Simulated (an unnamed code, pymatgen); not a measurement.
# KAl3: diffraction from a script

Wanted: positions, intensities and indices of the lines of KAl3. A made-up structure: cell and coordinates come from a r2SCAN relaxation of a made-up starting structure.

Library: pymatgen 2026.9.24; kinematic powder X-ray diffraction, neutral independent atoms without anomalous dispersion, Lorentz-polarisation factor of an unpolarised beam without monochromator. For the neutron runs: kinematic powder neutron diffraction, constant wavelength, bound coherent scattering lengths of natural elements, Lorentz factor 1/(sin² θ cos θ), nuclear scattering alone.

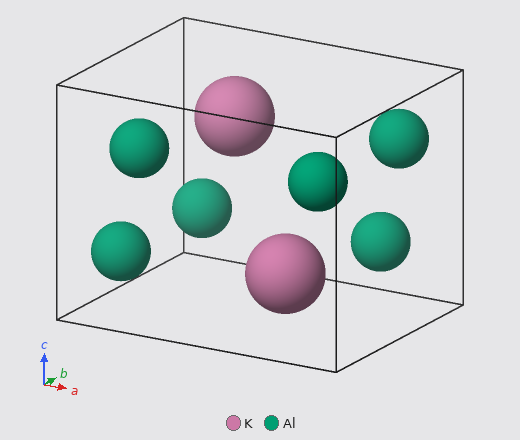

The cell (potassium pink, aluminium teal).

## Run 1: Fe Kα (mean) X-rays, λ = 1.93735 Å

sample.cif:

```cif
data_sample
_cell_length_a 7.72333
_cell_length_b 7.72333
_cell_length_c 4.42705
_cell_angle_alpha 90.0000
_cell_angle_beta 90.0000
_cell_angle_gamma 120.0000
_space_group_name_H-M_alt 'P6_3/mmc'
_space_group_IT_number 194
loop_
_space_group_symop_operation_xyz
  'x,y,z'
  '-x,-y,-z'
  'x-y,x,z+1/2'
  '-x+y,-x,-z+1/2'
  '-y,x-y,z'
  'y,-x+y,-z'
  '-x,-y,z+1/2'
  'x,y,-z+1/2'
  '-x+y,-x,z'
  'x-y,x,-z'
  'y,-x+y,z+1/2'
  '-y,x-y,-z+1/2'
  '-y,-x,-z+1/2'
  'y,x,z+1/2'
  '-x,-x+y,-z'
  'x,x-y,z'
  '-x+y,y,-z+1/2'
  'x-y,-y,z+1/2'
  'y,x,-z'
  '-y,-x,z'
  'x,x-y,-z+1/2'
  '-x,-x+y,z+1/2'
  'x-y,-y,-z'
  '-x+y,y,z'
loop_
_atom_site_label
_atom_site_type_symbol
_atom_site_fract_x
_atom_site_fract_y
_atom_site_fract_z
_atom_site_occupancy
  K1 K 0.333333 0.666667 0.750000 1
  Al1 Al 0.12037 0.87963 0.250000 1
```

run.py:

```python
from pymatgen.analysis.diffraction.xrd import XRDCalculator
from pymatgen.io.cif import CifParser

s = CifParser("sample.cif", occupancy_tolerance=1.01).parse_structures(primitive=False)[0]
print(s.composition.formula, "|", len(s), "sites | density %.3f g/cm^3" % s.density)
calc = XRDCalculator(wavelength="FeKa", debye_waller_factors={"K": 0.65, "Al": 0.55})
pat = calc.get_pattern(s, two_theta_range=(5, 100))
from math import pi
print("  2theta        Q        d        I  hkl")
for tt, d, i, hkls in zip(pat.x, pat.d_hkls, pat.y, pat.hkls):
    if i >= 0.5:
        print(f"{tt:8.3f} {2 * pi / d:8.4f} {d:8.4f} {i:8.2f}  " + " ".join("(" + " ".join(map(str, h["hkl"])) + ")x%d" % h["multiplicity"] for h in hkls))
```

```console
$ python run.py
```

```text
K2 Al6 | 8 sites | density 1.743 g/cm^3
  2theta        Q        d        I  hkl
  16.654   0.9394   6.6886    36.42  (1 0 -1 0)x6
  29.055   1.6271   3.8617    21.91  (2 -1 -1 0)x6
  30.424   1.7020   3.6917    22.53  (1 0 -1 1)x12
  33.674   1.8788   3.3443    26.00  (2 0 -2 0)x6
  42.570   2.3546   2.6685   100.00  (2 0 -2 1)x12
  45.060   2.4854   2.5281    27.47  (3 -1 -2 0)x12
  51.904   2.8385   2.2135    18.07  (0 0 0 2)x2
  54.898   2.9899   2.1014     2.83  (1 0 -1 2)x12
  58.217   3.1554   1.9913    24.19  (3 0 -3 1)x12
  60.223   3.2541   1.9308     7.48  (4 -2 -2 0)x6
  60.585   3.2718   1.9204     4.43  (2 -1 -1 2)x12
  62.956   3.3870   1.8551     2.46  (4 -1 -3 0)x12
  63.308   3.4040   1.8458     7.44  (2 0 -2 2)x12
  68.966   3.6724   1.7109    27.43  (4 -1 -3 1)x24
  70.803   3.7575   1.6721     3.10  (4 0 -4 0)x6
  71.135   3.7729   1.6654    13.01  (3 -1 -2 2)x24
  76.522   4.0167   1.5643     0.90  (4 0 -4 1)x12
  78.289   4.0947   1.5345     3.95  (5 -2 -3 0)x12
  83.161   4.3048   1.4596     2.73  (5 -1 -4 0)x12
  83.477   4.3182   1.4551     5.53  (4 -2 -2 2)x12
  83.845   4.3337   1.4498     3.23  (5 -2 -3 1)x24
  84.476   4.3602   1.4410     0.85  (1 0 -1 3)x12
  85.891   4.4192   1.4218     1.94  (4 -1 -3 2)x24
  88.663   4.5327   1.3862     1.25  (5 -1 -4 1)x24
  91.695   4.6539   1.3501    10.50  (2 0 -2 3)x12
  92.792   4.6969   1.3377     2.20  (5 0 -5 0)x6
  93.106   4.7092   1.3342     3.13  (4 0 -4 2)x12
  97.620   4.8812   1.2872     8.55  (6 -3 -3 0)x6
  98.306   4.9067   1.2805     1.05  (5 0 -5 1)x12
```

Run time: 2 s on 4 threads of Arm Neoverse N1, on a shared host, peak memory 0.18 GiB.

29 lines are printed; the strongest is 201 at 42.57° (d = 2.668 Å).

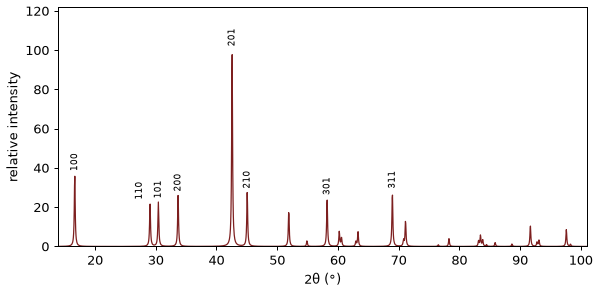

## Run 2: neutrons of λ = 2.52 Å

File run.py:

```python
from pymatgen.analysis.diffraction.neutron import NDCalculator
from pymatgen.io.cif import CifParser

s = CifParser("sample.cif", occupancy_tolerance=1.01).parse_structures(primitive=False)[0]
print(s.composition.formula, "|", len(s), "sites | density %.3f g/cm^3" % s.density)
calc = NDCalculator(wavelength=2.52)
pat = calc.get_pattern(s, two_theta_range=(5, 150))
from math import pi
print("  2theta        Q        d        I  hkl")
for tt, d, i, hkls in zip(pat.x, pat.d_hkls, pat.y, pat.hkls):
    if i >= 1:
        print(f"{tt:8.3f} {2 * pi / d:8.4f} {d:8.4f} {i:8.2f}  " + " ".join("(" + " ".join(map(str, h["hkl"])) + ")x%d" % h["multiplicity"] for h in hkls))
```

```console
$ python run.py
```

```text
K2 Al6 | 8 sites | density 1.743 g/cm^3
  2theta        Q        d        I  hkl
  21.717   0.9394   6.6886    34.55  (1 0 -1 0)x6
  38.087   1.6271   3.8617     7.54  (2 -1 -1 0)x6
  39.913   1.7020   3.6917     6.85  (1 0 -1 1)x12
  44.266   1.8788   3.3443    18.90  (2 0 -2 0)x6
  56.352   2.3546   2.6685   100.00  (2 0 -2 1)x12
  59.789   2.4854   2.5281    29.76  (3 -1 -2 0)x12
  69.393   2.8385   2.2135    25.87  (0 0 0 2)x2
  70.052   2.8621   2.1953     4.24  (3 -1 -2 1)x24
  73.681   2.9899   2.1014     8.37  (1 0 -1 2)x12
  78.509   3.1554   1.9913    51.15  (3 0 -3 1)x12
  81.471   3.2541   1.9308    11.43  (4 -2 -2 0)x6
  82.008   3.2718   1.9204     4.67  (2 -1 -1 2)x12
  85.565   3.3870   1.8551     3.90  (4 -1 -3 0)x12
  86.097   3.4040   1.8458    14.59  (2 0 -2 2)x12
  94.857   3.6724   1.7109    63.56  (4 -1 -3 1)x24
  97.793   3.7575   1.6721     8.01  (4 0 -4 0)x6
  98.329   3.7729   1.6654    34.24  (3 -1 -2 2)x24
 106.667   3.9999   1.5708     1.02  (3 0 -3 2)x12
 107.313   4.0167   1.5643     1.37  (4 0 -4 1)x12
 110.396   4.0947   1.5345    19.20  (5 -2 -3 0)x12
 119.371   4.3048   1.4596     8.25  (5 -1 -4 0)x12
 119.982   4.3182   1.4551    19.67  (4 -2 -2 2)x12
 120.698   4.3337   1.4498     9.46  (5 -2 -3 1)x24
 121.942   4.3602   1.4410     2.02  (1 0 -1 3)x12
 124.799   4.4192   1.4218     7.26  (4 -1 -3 2)x24
 130.728   4.5327   1.3862     7.51  (5 -1 -4 1)x24
 137.901   4.6539   1.3501    62.82  (2 0 -2 3)x12
 140.747   4.6969   1.3377    14.37  (5 0 -5 0)x6
 141.594   4.7092   1.3342    20.38  (4 0 -4 2)x12
```

Time and hardware: 2.1 s on 4 threads of Arm Neoverse N1, with other jobs on the host, peak memory 0.18 GiB.

29 lines are printed; the strongest is 201 at 56.35° (d = 2.668 Å).

**Reading.** The cell of run 1 is hexagonal, P6_3/mmc. In the true structure no condition holds for general hkl: the lattice is primitive. Further conditions: hhl: l=2n (conditions on zones mark glide planes, those on rows screw axes). Absences alone leave P31c, P-31c, P6_3mc, P-62c and P6_3/mmc; intensities must choose among them. pymatgen writes hexagonal indices with four numbers and prints one member of each family of equal d, which need not be the member that the centring allows; its multiplicities count absent members too.

[Logs are printed without paths, hosts, clocks, repeated set-up lines and the standing remarks that a program may print on its own settings, such as how far it seeks lower states.]

[A formula made up here can match a known compound.]
